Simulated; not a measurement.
# H-terminated Si(111) with 3 oxygen atoms in back bonds of a 2×2 cell: bands and core levels, part 3 of 3

Wanted: the XPS lines and the band structure of H-terminated Si(111) with 3 oxygen atoms in back bonds of a 2×2 cell.

DFT, PBE, plane-wave PAW, scalar-relativistic; PAW set soft_1.

So far, gap on the k-mesh (eV): step 2 (relaxing the atoms) 1.09.

## 3. Layer-resolved bands, DOS and potential (continued)

Simulated valence spectra by photon energy, shown to 13 eV, since a deeper line would dwarf them at some energies; the 100 % can be that line's tail at the edge; this run's widths, added to any smearing of the DOS itself: Gaussian 0.45 eV, Lorentzian 0.1 eV. Table of intensity by binding energy, zero at the valence-band maximum; values in % of the maximum within 13 eV:

```tsv
binding energy (eV)	21.2 eV	40.8 eV	600 eV	1486.7 eV	9251.7 eV
0	4.65	5.31	11.9	6.32	1.93
2	24.5	23.5	70.6	41.3	16.6
4	95.8	96.9	83.2	45.4	22.2
6	34.5	35.9	68.0	56.3	48.6
8	14.1	14.3	44.7	43.1	42.0
10	16.9	19.6	66.9	67.1	67.4
12	-	0.540	1.86	1.85	1.83
```

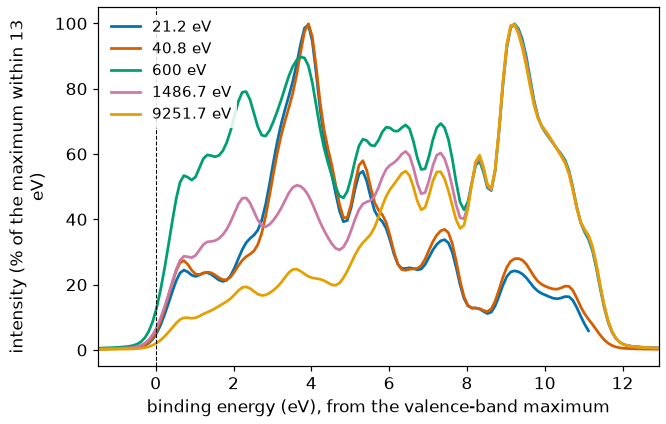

Intensity against binding energy.

Maxima picked by a test of local sharpness, so broad peaks and shoulders can be missing; peaks within 0.45 eV of a curve's cut are left out. Valence peaks, by row, the first 40 of 45 rows:

```tsv
photon energy (eV)	binding energy (eV)	height (% of the maximum within 13 eV)	main shell	its share (%)
21.2	10.55	16.42	O 2p	76.6
21.2	9.2	24.23	O 2p	68.55
21.2	7.4	33.77	O 2p	74.88
21.2	5.3	55.02	O 2p	78.17
21.2	3.9	100	O 2p	75.34
21.2	1.3	23.72	O 2p	53.78
21.2	0.75	24.44	O 2p	67.26
40.8	20.75	13.29	O 2s	80.29
40.8	19.7	26.84	O 2s	90.32
40.8	10.55	19.62	O 2p	75.25
40.8	9.3	28.03	O 2p	69.75
40.8	7.4	36.94	O 2p	80.11
40.8	5.3	58.18	O 2p	86.49
40.8	3.9	100	O 2p	88.15
40.8	1.35	23.83	O 2p	63
40.8	0.7	27.43	O 2p	71.09
600	20.75	103.7	O 2s	88.46
600	19.7	219.6	O 2s	94.92
600	9.2	100	Si 3s	79.74
600	8.3	58.17	Si 3s	79.28
600	7.3	69.32	Si 3s	64.2
600	6.45	68.93	Si 3s	60.17
600	5.95	68.35	Si 3s	50.96
600	5.35	64.69	Si 3s	38.34
600	3.75	89.82	Si 3p	48.83
600	2.3	79.41	Si 3p	78.5
600	1.35	59.78	Si 3p	80.62
600	0.75	53.51	Si 3p	73.72
1487	20.75	75.23	O 2s	85.56
1487	19.7	154.4	O 2s	94.77
1487	9.2	100	Si 3s	90.56
1487	8.3	59.16	Si 3s	90.09
1487	7.3	60.45	Si 3s	82.11
1487	6.4	60.78	Si 3s	78.27
1487	3.65	50.44	Si 3p	47.52
1487	2.3	46.73	Si 3p	70.26
1487	0.75	28.76	Si 3p	69.59
9252	20.75	43.68	O 2s	77.97
9252	19.7	83.02	O 2s	93.23
9252	9.2	100	Si 3s	97.78
```

From the valence-band maximum. The planar mean, electrostatic potential by z:

```tsv
z (Å)	planar mean, electrostatic potential (eV)
0.0	4.93
2.5	4.77
5.0	4.77
7.5	1.90
10.0	0.0195
12.5	-6.28
15.0	-8.79
17.5	3.11
20.0	5.02
22.5	5.02
```

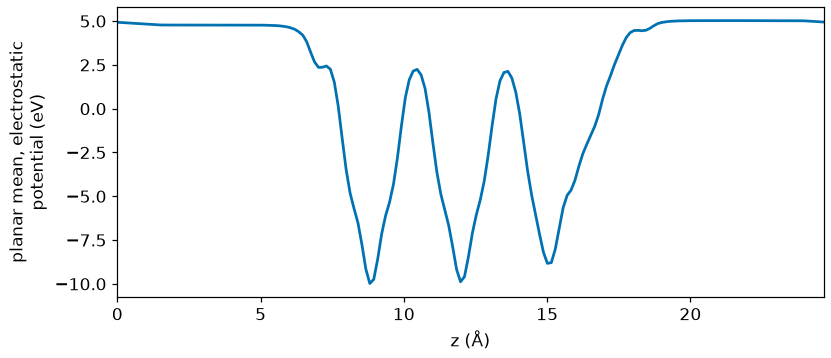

Planar mean, electrostatic potential, plotted against z.

The intensity has structure finer than the step of the table below, so its rows give means over 2.5 eV, whole bins alone (the curve runs from -22.6 to 1.47 eV). Peaks (eV: height): Si K-beta -2.23: 99.8; Si K-beta, E along x -2.13: 101; Si K-beta, E along y -2.13: 101; Si K-beta, E along z -2.43: 105; Si L2,3 -10.62: 51.3, -9.13: 95.9, -8.33: 71.9, -7.13: 49.7.

Shapes are the site's partial DOS without matrix elements, which overweights lines from ligand s bands. Intensity against emission energy less the core level's binding energy, zero at the valence-band maximum; means over each step; 7 of 9 lines; values in % of the unpolarised maximum:

```tsv
emission energy less the core level's binding energy (eV)	Si K-beta	Si K-beta, E along x	Si K-beta, E along y	Si K-beta, E along z	Si L2,3	O K	O K, E along x
-20.0	2.47	2.20	2.20	3.01	2.57	0.451	0.457
-17.5	0.349	0.344	0.344	0.357	0.0113	0.0635	0.0603
-15.0	0.385	0.385	0.385	0.386	0.0193	0.108	0.102
-12.5	1.13	1.15	1.15	1.09	2.17	0.752	0.671
-10.0	11.2	12.1	12.1	9.36	52.8	14.5	12.2
-7.5	19.8	19.1	19.1	21.1	35.8	17.7	14.2
-5.0	37.1	33.1	33.1	45.2	20.1	48.8	49.7
-2.5	82.7	82.5	82.5	83.1	9.24	30.5	35.6
0.0	30.1	33.9	33.9	22.5	1.30	7.52	10.8
```

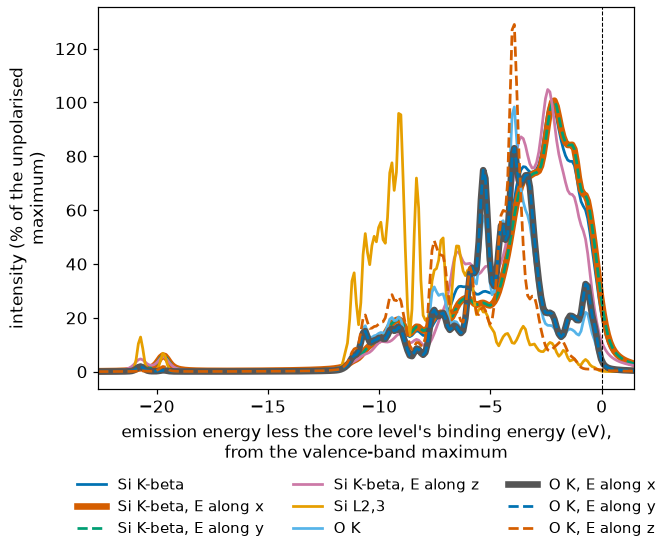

Intensity, plotted against emission energy less the core level's binding energy.

Shapes are the site's partial DOS without matrix elements, which overweights lines from ligand s bands. Emission peaks, by row, the first 40 of 67 rows:

```tsv
line	energy (eV)	height (%)
Si K-beta	-19.7	5.899
Si K-beta	-9.1	17.62
Si K-beta	-8.3	15.2
Si K-beta	-5.25	29.87
Si K-beta	-3.5	76.26
Si K-beta	-2.25	100
Si K-beta, E along x	-19.7	6.068
Si K-beta, E along x	-9.15	19.42
Si K-beta, E along x	-8.3	16.79
Si K-beta, E along x	-7.2	21.89
Si K-beta, E along x	-6.05	27.42
Si K-beta, E along x	-5.35	25.6
Si K-beta, E along x	-2.15	100.9
Si K-beta, E along y	-19.7	6.068
Si K-beta, E along y	-9.15	19.42
Si K-beta, E along y	-8.3	16.79
Si K-beta, E along y	-7.2	21.89
Si K-beta, E along y	-6.05	27.42
Si K-beta, E along y	-5.35	25.6
Si K-beta, E along y	-2.15	100.9
Si K-beta, E along z	-19.7	5.561
Si K-beta, E along z	-9.05	14.06
Si K-beta, E along z	-8.3	12.01
Si K-beta, E along z	-6.5	44.7
Si K-beta, E along z	-5.15	39.31
Si K-beta, E along z	-3.6	87.33
Si K-beta, E along z	-2.4	105.1
Si L2,3	-10.65	51.64
Si L2,3	-10.25	50.85
Si L2,3	-9.95	56.59
Si L2,3	-9.45	79.52
Si L2,3	-9.1	100
Si L2,3	-8.3	73.56
Si L2,3	-7.15	51.57
Si L2,3	-6.5	47.58
O K	-9.1	20.45
O K	-7.55	31.68
O K	-7.15	29.12
O K	-5.85	38.59
O K	-5.3	58.72
```

Table of broadened DOS, unweighted empty DOS by E, zero at the valence-band maximum; read off at these points:

```tsv
E (eV)	broadened DOS, unweighted empty DOS (states/eV/cell)
0.0	0
0.5	0.0300
1.0	1.92
1.5	6.25
2.0	9.57
2.5	12.6
3.0	18.4
3.5	17.3
4.0	20.1
4.5	26.1
```

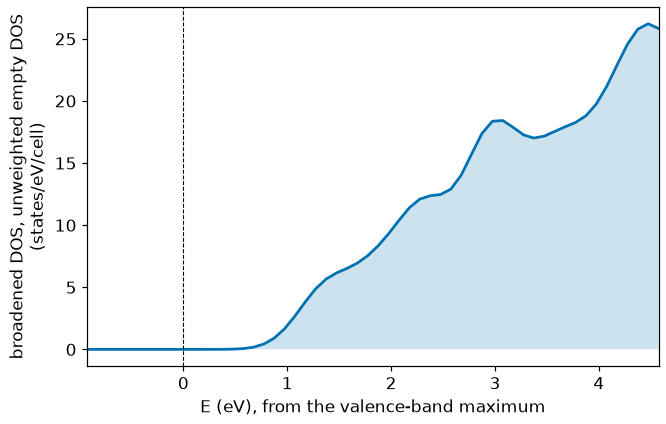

Broadened DOS, unweighted empty DOS, plotted against E.

Recipe: projected DOS times atomic cross section and asymmetry factor (unpolarised light, 54.7° from the beam), occupied states only, Fermi edge at 20 K, a Lorentzian width of 0.1 eV growing by 0 eV per eV of binding energy, and a resolution of 0.45 eV. Each atom is damped by exp[−depth/(λ cos θ)], θ = 0° from the normal, λ from the universal curve. Curves are cut 10 eV under the photon energy, above any shell that the free atom's threshold puts out of reach, or at the lower edge of the window: 11.2 eV at 21.2 eV, 22.7 eV at 40.8 eV, 22.7 eV at 600 eV, 22.7 eV at 1486.7 eV and 22.7 eV at 9251.7 eV. Matrix elements of the solid and inelastic losses aren't modelled, nor non-dipole terms, which matter above 3 keV.

Share of each shell in the spectrum's area (%), by photon energy:

```tsv
shell	21.2 eV	40.8 eV	600 eV	1486.7 eV	9251.7 eV
H 1s	18.3	4.1	0.2	0.1	0.0
O 2s	0.0	5.9	22.5	20.9	15.0
O 2p	68.6	73.4	11.2	4.4	0.5
Si 3s	3.6	6.3	36.6	54.4	79.0
Si 3p	9.5	10.3	29.5	20.1	5.4
```

Cross sections used, in Mb an electron:

```tsv
shell	21.2 eV	40.8 eV	600 eV	1486.7 eV	9251.7 eV
H 1s	1.9	0.29	6.2e-5	3.0e-6	6.0e-9
O 2s	-	0.40	0.0091	9.4e-4	4.8e-6
O 2p	2.7	1.6	0.0014	6.3e-5	5.3e-8
Si 3s	0.13	0.19	0.0037	5.3e-4	4.8e-6
Si 3p	0.15	0.14	0.0013	8.8e-5	1.4e-7
```

Regions along c: top from 15.1 to 22.4 Å, middle from 9.7 to 15.1 Å, bottom from 3.0 to 9.7 Å. The top region's edge passes close to a layer, so the weights are only a guide.

The largest force component on a free atom is 0.009 eV/Å, so the atoms are at rest for these settings too.

## 4. Without the dipole correction

Leaving out the dipole correction shows the spurious field between unlike faces.

Input file input.yaml:

```yaml
crystal:
  lattice:
    - [7.6791796437, 0.0, 0.0]
    - [3.8395898218, 6.6503646517, 0.0]
    - [0.0, 0.0, 24.7837769138]
  atoms:
    - { symbol: H, position: [0.0, 0.0, 0.7426169217] }
    - { symbol: H, position: [0.488899613, 0.0222007741, 0.6824604002] }
    - { symbol: H, position: [0.0222007741, 0.488899613, 0.6824604002] }
    - { symbol: H, position: [0.488899613, 0.488899613, 0.6824604002] }
    - { symbol: Si, position: [0.0, 0.0, 0.6831533455] }
    - { symbol: O, position: [0.8884546436, 0.2230907127, 0.6580136459] }
    - { symbol: O, position: [0.8884546436, 0.8884546436, 0.6580136459] }
    - { symbol: O, position: [0.2230907127, 0.8884546436, 0.6580136459] }
    - { symbol: Si, position: [0.4943835663, 0.0112328674, 0.6220642371] }
    - { symbol: Si, position: [0.0112328674, 0.4943835663, 0.6220642371] }
    - { symbol: Si, position: [0.4943835663, 0.4943835663, 0.6220642371] }
    - { symbol: Si, position: [0.8251018621, 0.3497962758, 0.5994115712] }
    - { symbol: Si, position: [0.3333333333, 0.3333333333, 0.5876144198] }
    - { symbol: Si, position: [0.8251018621, 0.8251018621, 0.5994115712] }
    - { symbol: Si, position: [0.3497962758, 0.8251018621, 0.5994115712] }
    - { symbol: Si, position: [0.8384821404, 0.3230357192, 0.5024625907] }
    - { symbol: Si, position: [0.3333333333, 0.3333333333, 0.4948328673] }
    - { symbol: Si, position: [0.8384821404, 0.8384821404, 0.5024625907] }
    - { symbol: Si, position: [0.3230357192, 0.8384821404, 0.5024625907] }
    - { symbol: Si, position: [0.1653878972, 0.1653878972, 0.4670611941] }
    - { symbol: Si, position: [0.6692242055, 0.1653878972, 0.4670611941] }
    - { symbol: Si, position: [0.1653878972, 0.6692242055, 0.4670611941] }
    - { symbol: Si, position: [0.6666666667, 0.6666666667, 0.4726341245] }
    - { symbol: Si, position: [0.1666666667, 0.1666666667, 0.37297596] }
    - { symbol: Si, position: [0.6666666667, 0.1666666667, 0.37297596] }
    - { symbol: Si, position: [0.1666666667, 0.6666666667, 0.37297596] }
    - { symbol: Si, position: [0.6666666667, 0.6666666667, 0.37297596] }
    - { symbol: Si, position: [0.0, 0.0, 0.34135233] }
    - { symbol: Si, position: [0.5, 0.0, 0.34135233] }
    - { symbol: Si, position: [0.0, 0.5, 0.34135233] }
    - { symbol: Si, position: [0.5, 0.5, 0.34135233] }
    - { symbol: H, position: [0.0, 0.0, 0.282442826] }
    - { symbol: H, position: [0.5, 0.0, 0.282442826] }
    - { symbol: H, position: [0.0, 0.5, 0.282442826] }
    - { symbol: H, position: [0.5, 0.5, 0.282442826] }
kpoints:
  mp_grid: { grid: [3, 3, 1] }
scf:
  occupations: { method: fermi_dirac, width: 0.02 }
  n_extra_bands: 38
hamiltonian:
  xc: pbe
  pseudopotentials: { kind: paw, paw: { folder: soft_1 } }
output:
  forces: true
  write_potential: true
  volumetric_format: []
  dos:
    projected:
      site_lists:
        adsorbate: [0, 5, 6, 7, 1, 2, 3]
        layer_1: [4, 8, 9, 10]
        layer_2: [11, 12, 13, 14]
        layer_3: [15, 16, 17, 18]
        middle: [19, 20, 21, 22]
        other_layers: [23, 24, 25, 26, 27, 28, 29, 30, 31, 32, 33, 34]
    de: 0.05
    e_range: [-30, 12]
    method: { smearing: { sigma: 0.12, scheme: gaussian } }
```

Run with:

```console
> dft run input.yaml --threads 4 --pin off --max-ram 11264MiB --backend cpu --events-out ev --progress --plain --runs-dir out
```

Numbers of over 12 decimals in the logs are rounded to 6 here.

The log of the run:

```text
[...]
Crystal: 35 atoms, lattice volume = 1265.691 Å³
Basis set: ecut = 420 eV, 24701 PW (Γ), exchange–correlation on 108×108×360 points (8 copies of the dense FFT grid, shifted against one another)
Bands: 99, of which v1, the nominal top of the filled ones, is band 61 counted from 1 (60 counted from 0)
Symmetry: 6 space group operations
[...]
k-points: 3 of 9 (time reversal used)
[...]
SCF iter   1: F=—  HF=-17098.532095 eV  |F-HF|=—  |Δ(HF+E_count)|=         —  Δρ=5.41e-2  dr2=3.54e1  ethr=3.10e-3  ⟨swp⟩=9.0  Hψ=1847  notcnv=0  defer=54
[...]
SCF iter  11: F=-17088.408223 eV  HF=-17088.408223 eV  |F-HF|=6.82e-9  |Δ(HF+E_count)|=   1.85e-7  Δρ=8.44e-7  dr2=1.48e-8  ethr=8.20e-11  ⟨swp⟩=26.7  Hψ=3382  notcnv=0
SCF 1 converged in 11 iterations: F = -17088.408223 eV  dr2 = 1.48e-8
[...]
SCF converged after 11 iterations
Free energy (F): -17088.408223 eV
[...]
Internal energy: -17088.408223 eV  (E = F + TS)
E sigma→0 (E₀):  -17088.408223 eV
Fermi energy:    0.068843 eV
[...]
--- Forces (eV/Å), atoms counted from 1 ---
  atom   1  H      0.00000000    -0.00000000     0.00867604
  atom   2  H     -0.00000000     0.00285385     0.00041447
  atom   3  H      0.00247151    -0.00142692     0.00041447
  atom   4  H     -0.00247151    -0.00142692     0.00041447
  atom   5  Si    -0.00000000    -0.00000000    -0.01878918
  atom   6  O      0.00000000    -0.00907426     0.00115090
  atom   7  O      0.00785854     0.00453713     0.00115090
  atom   8  O     -0.00785854     0.00453713     0.00115090
  atom   9  Si    -0.00000000     0.00258629     0.00592574
  atom  10  Si     0.00223979    -0.00129315     0.00592574
  atom  11  Si    -0.00223979    -0.00129315     0.00592574
  atom  12  Si    -0.00000000     0.00766299    -0.00296724
  atom  13  Si     0.00000000     0.00000000     0.00245676
  atom  14  Si    -0.00663635    -0.00383150    -0.00296724
  atom  15  Si     0.00663635    -0.00383150    -0.00296724
  atom  16  Si    -0.00000000     0.00045985     0.00201197
  atom  17  Si    -0.00000000    -0.00000000     0.00388949
  atom  18  Si    -0.00039824    -0.00022992     0.00201197
  atom  19  Si     0.00039824    -0.00022992     0.00201197
  atom  20  Si     0.00345284     0.00199350    -0.00276451
  atom  21  Si    -0.00345284     0.00199350    -0.00276451
  atom  22  Si     0.00000000    -0.00398700    -0.00276451
  atom  23  Si     0.00000000     0.00000000     0.00092410
  atom  24  Si    -0.10917928    -0.06303468    -0.29790198
  atom  25  Si     0.10917928    -0.06303468    -0.29790198
  atom  26  Si    -0.00000000     0.12606937    -0.29790198
  atom  27  Si     0.00000000    -0.00000000     0.53429782
  atom  28  Si     0.00000000     0.00000000     0.72408078
  atom  29  Si    -0.00000000     0.08873529     0.90489118
  atom  30  Si     0.07684702    -0.04436765     0.90489118
  atom  31  Si    -0.07684702    -0.04436765     0.90489118
  atom  32  H     -0.00000000     0.00000000    -0.78269423
  atom  33  H      0.00000000    -0.04399249    -0.76836940
  atom  34  H     -0.03809862     0.02199625    -0.76836940
  atom  35  H      0.03809862     0.02199625    -0.76836940
  max |Σ_I F_I| component: 1.50e-5 eV/Å
--- Band table (eV) ---
  k-point 0: bands = [... 57 lower, -0.8437, -0.7854, -0.4799, -0.4799, 0.6040, 0.6879, 0.9198, 0.9198, ... 34 higher]
  k-point 1: bands = [... 57 lower, -1.2584, -1.1812, -1.0774, -0.7902, 0.8255, 1.0710, 1.3574, 1.7788, ... 34 higher]
  k-point 2: bands = [... 57 lower, -1.7428, -1.4795, -1.2973, -1.1450, 1.3461, 1.4014, 1.6967, 2.3195, ... 34 higher]
```

Elapsed: 50 s, on 4 threads of Intel Xeon at 2.50GHz (Skylake/Cascade Lake), shared host; peak memory 2 GiB.

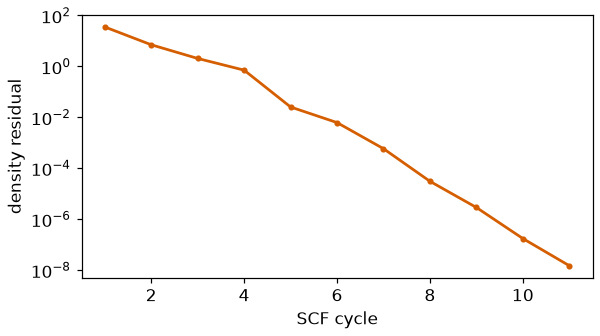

Residual by cycle in this run.

The run finished; it serves as a test, and its numbers are not taken as the result.

## 5. Summary of results

```yaml
ionisation_potential: 5.02 eV (upper face; lower face 4.77 eV)
electron_affinity_kohn_sham: 3.94 eV (slab's lowest empty level against the upper vacuum)
```

**Reading.** The valence top of H-terminated Si(111) with 3 oxygen atoms in back bonds of a 2×2 cell lies 5.02 eV (upper face; lower face 4.77 eV) below the vacuum and the lowest empty level 3.94 eV below the vacuum of the upper face. Only the strongest levels a point were stored, too few to count surface states. The upper face's value lies 0.25 eV above that of the hydrogen-covered lower face; the difference is the dipole step of the groups. A full set of core levels wasn't obtained in this session. At 21.2 eV the valence spectrum has its highest listed peaks within 10.8 eV at 3.9 eV (O 2p), 5.3 eV (O 2p) and 7.4 eV (O 2p). At 1486.7 eV the valence spectrum has its highest listed peaks within 13 eV at 3.7 eV (mixed, Si 3p leading), 6.4 eV (Si 3s), 7.3 eV (Si 3s), 8.3 eV (Si 3s) and 9.2 eV (Si 3s), and the deeper O 2s line at 19.7 eV is higher still. The shell named is the one with most of the intensity, cross sections included, not always the one with most states there. In the main run, from 1486.7 eV towards hard X-rays the Si 3s share grows by 25 points, as its cross section falls more slowly with photon energy than those of the shells it gains on. The spectra rest on a 3×3×1 mesh, so closely spaced maxima can be ripples of the mesh. The slab's own atoms span 8.5 Å, so bulk bands appear as a few quantum-well levels, and states of the two faces can mix. The affinity uses the Kohn–Sham gap, which is too small, so the true affinity is lower and the true ionisation potential usually higher.

[Logs are printed without paths, hosts, clocks, repeated set-up lines and the standing remarks that a program may print on its own settings, such as how far it seeks lower states.]

[Hosts, paths, dates, database ids (printed as entryN), source tags and the programs' standing remarks are cut or masked in the printed files.]

[Maps of the electrostatic potential energy from the program leave out the sawtooth potential of an applied field or a dipole correction, so their vacuum need not be flat; work functions include it.]
